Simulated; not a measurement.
# C2H7N: relaxing the atoms, batch in weak fields and harmonic vibrations

The task, for C2H7N: 6 runs in a chain (relaxing the atoms, batch in weak fields and harmonic vibrations).

Program: an electronic-structure code. Level of theory: DFT B3LYP, Gaussian basis def2-svp, and further levels as typed in the inputs. These are calculated values, not measurements.

### Step 1. Starting point

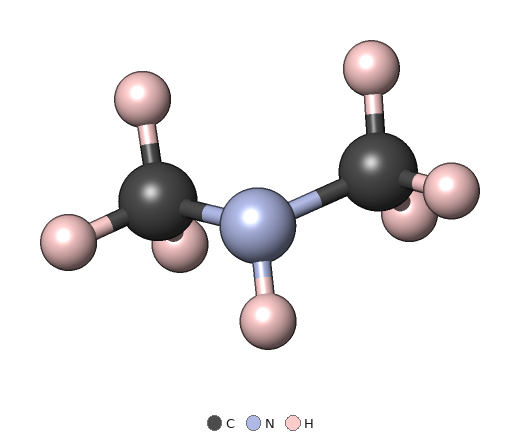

Start, viewed from a chosen angle; carbon dark grey, nitrogen light blue, hydrogen pink.

Coordinates:

```xyz
10

C     1.1828    0.1983    0.1357
N    -0.0073    0.1935   -0.7042
C    -1.2018   -0.0699    0.0867
H     1.3323   -0.7693    0.6260
H     1.1259    0.9816    0.8985
H     2.0634    0.4029   -0.4810
H     0.0886   -0.5285   -1.4178
H    -1.1526   -1.0487    0.5749
H    -2.0801   -0.0630   -0.5663
H    -1.3512    0.7031    0.8475
```

### Step 2. Relaxing the atoms: C2H7N

Input file input.yaml:

```yaml
relax:
  f_tol: 0.001
  max_steps: 200
crystal:
  periodic: [false, false, false]
  atoms:
    - { symbol: C, position_ang: [1.18277, 0.19826, 0.13571] }
    - { symbol: "N", position_ang: [-0.00727, 0.19349, -0.70423] }
    - { symbol: C, position_ang: [-1.20178, -0.06986, 0.08665] }
    - { symbol: H, position_ang: [1.3323, -0.76927, 0.62601] }
    - { symbol: H, position_ang: [1.12588, 0.98162, 0.89848] }
    - { symbol: H, position_ang: [2.06342, 0.40288, -0.481] }
    - { symbol: H, position_ang: [0.0886, -0.52854, -1.41776] }
    - { symbol: H, position_ang: [-1.1526, -1.04867, 0.57488] }
    - { symbol: H, position_ang: [-2.08008, -0.06302, -0.56626] }
    - { symbol: H, position_ang: [-1.35123, 0.70309, 0.84751] }
basis:
  gaussian: { orbitals: def2-svp }
hamiltonian:
  xc: { name: B3LYP }
```

Started as:

```sh
$ dft run input.yaml --threads 4 --pin off --max-ram 6144MiB --backend cpu --events-out ev --progress --plain --runs-dir out
```

What it wrote, cut to the lines that bear on the results:

```text
Warning: RAYON_NUM_THREADS=4 ignored (pool sized by the plan → 4); use --threads N
[...]
Functional definition: B3LYP
[...]
880 factors; integrals over basis functions are off by at most 3.1e-4 eV
[...]
mean field -3675.24149381 eV, -135.0626337294 hartree, gradient 6.5e-5 eV, S^2 0.000000; 0 other end points of the search recorded, 0 dependent functions left out
[...]
reference -3675.24169577 eV, -135.0626411514 hartree; 13, 13 occupied and 64, 64 virtual orbitals, 880 factors
relax step   1: F+E_penalty+E_count = -3675.24149381 eV  Δ(F+E_penalty+E_count) = +0.000e0 eV  max|allowed force component| = 7.893e-1 eV/Å  Δτ_max = 0.0000 Å  (21 SCF iters, accepted)
[...]
relax step   6: F+E_penalty+E_count = -3675.29736128 eV  Δ(F+E_penalty+E_count) = -1.555e-4 eV  max|allowed force component| = 1.908e-2 eV/Å  Δτ_max = 0.0076 Å  (22 SCF iters, accepted)
[...]
relax step   7: F+E_penalty+E_count = -3675.29738478 eV  Δ(F+E_penalty+E_count) = -2.351e-5 eV  max|allowed force component| = 7.546e-4 eV/Å  Δτ_max = 0.0014 Å  (18 SCF iters, accepted)
880 factors; integrals over basis functions are off by at most 2.9e-4 eV
mean field -3675.29738478 eV, -135.0646876847 hartree, gradient 3.6e-5 eV, S^2 0.000000; 1 other end points of the search recorded, 0 dependent functions left out
[...]
reference -3675.29758829 eV, -135.0646951636 hartree; 13, 13 occupied and 64, 64 virtual orbitals, 880 factors
Total energy: -3675.29758829 eV, -135.0646951636 hartree
Atom 0 at     1.199895     0.183631     0.128357 Å, force     0.000648     0.000311     0.000527 eV/Å
Atom 1 at    -0.009418     0.206190    -0.668989 Å, force    -0.000029     0.000205     0.000165 eV/Å
Atom 2 at    -1.214918    -0.087892     0.078670 Å, force    -0.000721     0.000157     0.000498 eV/Å
Atom 3 at     1.375739    -0.769314     0.680082 Å, force    -0.000499     0.000207     0.000248 eV/Å
Atom 4 at     1.167289     0.988762     0.883171 Å, force     0.000035    -0.000755    -0.000286 eV/Å
Atom 5 at     2.078347     0.370688    -0.509634 Å, force    -0.000171     0.000361    -0.000372 eV/Å
Atom 6 at     0.079035    -0.436825    -1.453986 Å, force     0.000059    -0.000448    -0.000396 eV/Å
Atom 7 at    -1.197103    -1.058606     0.627144 Å, force     0.000430     0.000313     0.000267 eV/Å
Atom 8 at    -2.086317    -0.097588    -0.595326 Å, force     0.000103     0.000392    -0.000366 eV/Å
Atom 9 at    -1.392538     0.700934     0.830500 Å, force     0.000146    -0.000742    -0.000284 eV/Å
Dipole moment:     0.020483    -0.182843     0.003701 e Å
```

It took 9.3 s on 4 threads of AMD EPYC 7R43 (Zen 3), shared host; peak memory 0.15 GiB.

Relaxation path:

| step | energy from step 1 (eV) | largest force component (eV/Å) |
| --- | --- | --- |
| 1 | 0.0000 | 0.7893 |
| 2 | -0.0493 | 0.2376 |
| 3 | -0.0544 | 0.1448 |
| 4 | -0.0532 | 0.2610 |
| 5 | -0.0557 | 0.0634 |
| 6 | -0.0559 | 0.0191 |
| 7 | -0.0559 | 0.0008 |

Step 1 is the start. Step 4 was tried and not accepted.

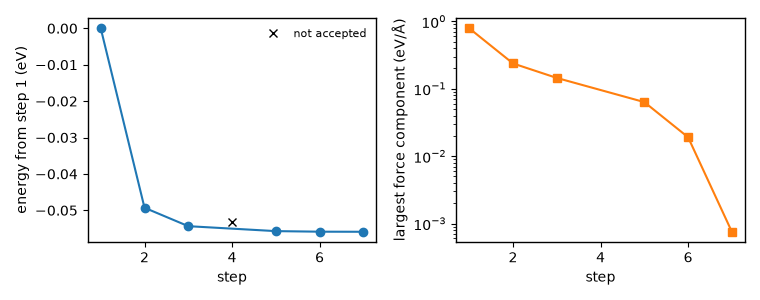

Energy and largest force along the relaxation.

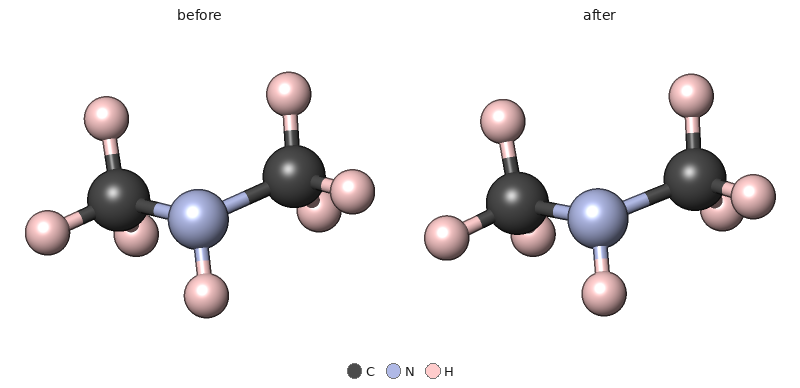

The structure before (left) and after (right) the relaxation, drawn at the same scale.

Before: Bond lengths: C1–N2 1.457 Å, N2–C3 1.457 Å, C1–H4 1.095 Å, C1–H5 1.095 Å, C1–H6 1.094 Å, N2–H7 1.020 Å, C3–H8 1.095 Å, C3–H9 1.094 Å, C3–H10 1.095 Å. Angles (14 of 15 angles, heavy atoms first): C1–N2–C3 110.9°, C1–N2–H7 109.2°, C3–N2–H7 109.2°, N2–C1–H4 111.5°, N2–C1–H5 111.2°, N2–C1–H6 109.5°, N2–C3–H8 111.5°, N2–C3–H9 109.5°, N2–C3–H10 111.2°, H4–C1–H5 109.1°, H4–C1–H6 107.9°, H5–C1–H6 107.5°, H8–C3–H9 107.9°, H8–C3–H10 109.1°.

After: Bond lengths: C1–N2 1.449 Å, N2–C3 1.449 Å, C1–H4 1.115 Å, C1–H5 1.104 Å, C1–H6 1.102 Å, N2–H7 1.019 Å, C3–H8 1.115 Å, C3–H9 1.102 Å, C3–H10 1.104 Å. Angles (14 of 15 angles, heavy atoms first): C1–N2–C3 114.0°, C1–N2–H7 110.0°, C3–N2–H7 110.0°, N2–C1–H4 114.7°, N2–C1–H5 109.9°, N2–C1–H6 110.1°, N2–C3–H8 114.7°, N2–C3–H9 110.1°, N2–C3–H10 109.9°, H4–C1–H5 106.8°, H4–C1–H6 107.8°, H5–C1–H6 107.2°, H8–C3–H9 107.8°, H8–C3–H10 106.8°.

### Step 3. Batch in weak fields

It takes final geometries of earlier steps.

Input file input.yaml:

```yaml
hamiltonian:
  xc: { name: B3LYP }
batch:
  members: [f0p.yaml, f0m.yaml, f1p.yaml, f1m.yaml, f2p.yaml, f2m.yaml]
output:
  forces: true
scf:
  lower_state_search: "off"
# f0m.yaml, one of 6 members:
crystal:
  periodic: [false, false, false]
  atoms:
    - { symbol: C, position_ang: [1.19989472, 0.18363057, 0.12835742] }
    - { symbol: "N", position_ang: [-0.00941818, 0.20618962, -0.66898885] }
    - { symbol: C, position_ang: [-1.21491787, -0.08789205, 0.07867043] }
    - { symbol: H, position_ang: [1.37573937, -0.76931407, 0.68008226] }
    - { symbol: H, position_ang: [1.16728931, 0.98876238, 0.88317099] }
    - { symbol: H, position_ang: [2.07834678, 0.37068831, -0.50963412] }
    - { symbol: H, position_ang: [0.07903466, -0.43682477, -1.45398611] }
    - { symbol: H, position_ang: [-1.19710315, -1.05860576, 0.62714351] }
    - { symbol: H, position_ang: [-2.08631724, -0.0975883, -0.59532587] }
    - { symbol: H, position_ang: [-1.39253842, 0.70093407, 0.83050033] }
basis:
  gaussian:
    orbitals: def2-svp
    point_charges:
      - { charge: 2.500062, position_ang: [60.000001, -2.0e-06, -1.0e-06] }
      - { charge: -2.500062, position_ang: [-59.999999, -2.0e-06, -1.0e-06] }
```

What it wrote, cut to the lines that bear on the results:

```text
Warning: RAYON_NUM_THREADS=4 ignored (pool sized by the plan → 4); use --threads N
[...]
[... 1 set-up line as earlier in the session ...]
[...]
Member 2: Total energy: -3675.29398869 eV, -135.0645628807 hartree
Member 2: Atom 0 at     1.199895     0.183631     0.128357 Å, force    -0.000344     0.007564    -0.001272 eV/Å
Member 2: Atom 1 at    -0.009418     0.206190    -0.668989 Å, force    -0.000592    -0.008528     0.005126 eV/Å
Member 2: Atom 2 at    -1.214918    -0.087892     0.078670 Å, force     0.000756     0.007698    -0.002438 eV/Å
Member 2: Atom 3 at     1.375739    -0.769314     0.680082 Å, force    -0.000601    -0.003739     0.002302 eV/Å
Member 2: Atom 4 at     1.167289     0.988762     0.883171 Å, force     0.000556    -0.002243    -0.002404 eV/Å
Member 2: Atom 5 at     2.078347     0.370688    -0.509634 Å, force    -0.000914     0.001551     0.000156 eV/Å
[...]
Member 5: Atom 2 at    -1.214918    -0.087892     0.078670 Å, force     0.002538     0.002704    -0.005946 eV/Å
Member 5: Atom 3 at     1.375739    -0.769314     0.680082 Å, force     0.000249    -0.002731     0.001728 eV/Å
Member 5: Atom 4 at     1.167289     0.988762     0.883171 Å, force    -0.000196     0.001298     0.000826 eV/Å
Member 5: Atom 5 at     2.078347     0.370688    -0.509634 Å, force    -0.001326    -0.000309     0.000068 eV/Å
Member 5: Atom 6 at     0.079035    -0.436825    -1.453986 Å, force    -0.000352     0.003596    -0.003387 eV/Å
Member 5: Atom 7 at    -1.197103    -1.058606     0.627144 Å, force     0.000337    -0.002651     0.001632 eV/Å
Member 5: Atom 8 at    -2.086317    -0.097588    -0.595326 Å, force     0.001459     0.000007     0.000205 eV/Å
Member 5: Atom 9 at    -1.392538     0.700934     0.830500 Å, force    -0.000152     0.001294     0.000768 eV/Å
Member 5: Dipole moment:     0.020464    -0.182885    -0.002532 e Å
Member 5: Checks for a lower state left out: stability, starts, cluster_reference, orbital_swaps, neighbouring_geometries, increment
```

Run time: 4.1 s. Hardware: 4 threads of AMD EPYC 7R43 (Zen 3), shared host; peak memory 0.27 GiB.

### Step 4. Harmonic vibrations

It takes the final geometry of step 3.

Changes to input.yaml since step 3:

```diff
@@ -1,10 +1 @@
-hamiltonian:
-  xc: { name: B3LYP }
-batch:
-  members: [f0p.yaml, f0m.yaml, f1p.yaml, f1m.yaml, f2p.yaml, f2m.yaml]
-output:
-  forces: true
-scf:
-  lower_state_search: "off"
-# f0m.yaml, one of 6 members:
 crystal:
@@ -23,6 +14,5 @@
 basis:
-  gaussian:
-    orbitals: def2-svp
-    point_charges:
-      - { charge: 2.500062, position_ang: [60.000001, -2.0e-06, -1.0e-06] }
-      - { charge: -2.500062, position_ang: [-59.999999, -2.0e-06, -1.0e-06] }
+  gaussian: { orbitals: def2-svp }
+hamiltonian:
+  xc: { name: B3LYP }
+phonons: {}
```

Started as:

```sh
$ dft run input.yaml --threads 4 --pin off --max-ram 6144MiB --backend cpu --events-out ev --progress --plain --runs-dir out
```

What it wrote, cut to the lines that bear on the results:

```text
Warning: RAYON_NUM_THREADS=4 ignored (pool sized by the plan → 4); use --threads N
[...]
[... 1 set-up line as earlier in the session ...]
[...]
880 factors; integrals over basis functions are off by at most 2.9e-4 eV
[...]
mean field -3675.29738110 eV, -135.0646875495 hartree, gradient 5.3e-5 eV, S^2 0.000000; 0 other end points of the search recorded, 0 dependent functions left out
[...]
reference -3675.29758471 eV, -135.0646950320 hartree; 13, 13 occupied and 64, 64 virtual orbitals, 880 factors
[...]
880 factors; integrals over basis functions are off by at most 2.9e-4 eV
[...]
mean field -3675.29721914 eV, -135.0646815973 hartree, gradient 1.8e-6 eV, S^2 0.000000; 0 other end points of the search recorded, 0 dependent functions left out
[...]
reference -3675.29742281 eV, -135.0646890821 hartree; 13, 13 occupied and 64, 64 virtual orbitals, 880 factors
[...]
880 factors; integrals over basis functions are off by at most 2.9e-4 eV
[...]
reference -3675.29751253 eV, -135.0646923793 hartree; 13, 13 occupied and 64, 64 virtual orbitals, 880 factors
[...]
880 factors; integrals over basis functions are off by at most 2.9e-4 eV
[...]
mean field -3675.29730850 eV, -135.0646848815 hartree, gradient 2.0e-6 eV, S^2 0.000000; 0 other end points of the search recorded, 0 dependent functions left out
[...]
reference -3675.29751215 eV, -135.0646923653 hartree; 13, 13 occupied and 64, 64 virtual orbitals, 880 factors
[...]
880 factors; integrals over basis functions are off by at most 2.9e-4 eV
mean field -3675.29734868 eV, -135.0646863579 hartree, gradient 1.2e-6 eV, S^2 0.000000; 0 other end points of the search recorded, 0 dependent functions left out
[...]
reference -3675.29755231 eV, -135.0646938414 hartree; 13, 13 occupied and 64, 64 virtual orbitals, 880 factors
[...]
880 factors; integrals over basis functions are off by at most 2.9e-4 eV
mean field -3675.29734765 eV, -135.0646863202 hartree, gradient 8.8e-7 eV, S^2 0.000000; 0 other end points of the search recorded, 0 dependent functions left out
[...]
```

### Step 5. The log goes on: b3-vib

Output, continued, cut to the lines that bear on the results:

```text
reference -3675.29755124 eV, -135.0646938017 hartree; 13, 13 occupied and 64, 64 virtual orbitals, 880 factors
[...]
880 factors; integrals over basis functions are off by at most 2.9e-4 eV
mean field -3675.29736491 eV, -135.0646869543 hartree, gradient 1.4e-6 eV, S^2 0.000000; 0 other end points of the search recorded, 0 dependent functions left out
[...]
reference -3675.29756851 eV, -135.0646944366 hartree; 13, 13 occupied and 64, 64 virtual orbitals, 880 factors
[...]
880 factors; integrals over basis functions are off by at most 2.9e-4 eV
mean field -3675.29736495 eV, -135.0646869560 hartree, gradient 2.4e-6 eV, S^2 0.000000; 0 other end points of the search recorded, 0 dependent functions left out
[...]
reference -3675.29756857 eV, -135.0646944388 hartree; 13, 13 occupied and 64, 64 virtual orbitals, 880 factors
[...]
Atom 3 at     1.375739    -0.769314     0.680082 Å, force    -0.000485     0.000194     0.000203 eV/Å
Atom 4 at     1.167289     0.988762     0.883171 Å, force    -0.000013    -0.000763    -0.000331 eV/Å
Atom 5 at     2.078347     0.370688    -0.509634 Å, force    -0.000181     0.000367    -0.000370 eV/Å
Atom 6 at     0.079035    -0.436825    -1.453986 Å, force     0.000060    -0.000471    -0.000343 eV/Å
Atom 7 at    -1.197103    -1.058606     0.627144 Å, force     0.000421     0.000296     0.000222 eV/Å
Atom 8 at    -2.086317    -0.097588    -0.595326 Å, force     0.000110     0.000400    -0.000364 eV/Å
Atom 9 at    -1.392538     0.700934     0.830500 Å, force     0.000195    -0.000739    -0.000327 eV/Å
Dipole moment:     0.020483    -0.182842     0.003701 e Å
Vibrations: 241.22 268.87 381.85 757.14 957.16 1033.25 1102.09 1181.05 1200.15 1258.19 1429.07 1450.43 1452.04 1464.61 1474.66 1495.59 1504.83 2907.28 2914.93 3043.96 3044.39 3101.54 3101.70 3527.38 cm⁻¹, zero-point energy 2.497873 eV
```

Run time: 26 s. Hardware: 4 threads of AMD EPYC 7R43 (Zen 3), shared host; peak memory 0.15 GiB.

Harmonic frequencies from the force constants, with rigid motions projected out (i: imaginary):

```csv
mode,cm⁻¹,IR (km/mol)
1,241,0.2
2,269,2.8
3,382,7.1
4,757,120.8
5,957,6.7
6,1033,6.8
7,1102,0.3
8,1181,7.7
9,1200,38.4
10,1258,0.1
11,1429,3.5
12,1451,4.6
13,1452,11.4
14,1465,3.8
15,1475,7.0
16,1496,0.7
17,1505,15.8
18,2908,58.0
19,2915,165.6
20,3044,58.3
21,3045,22.6
22,3102,23.0
23,3102,33.6
24,3528,0.3
```

(Part 1 of 2 ends here.)
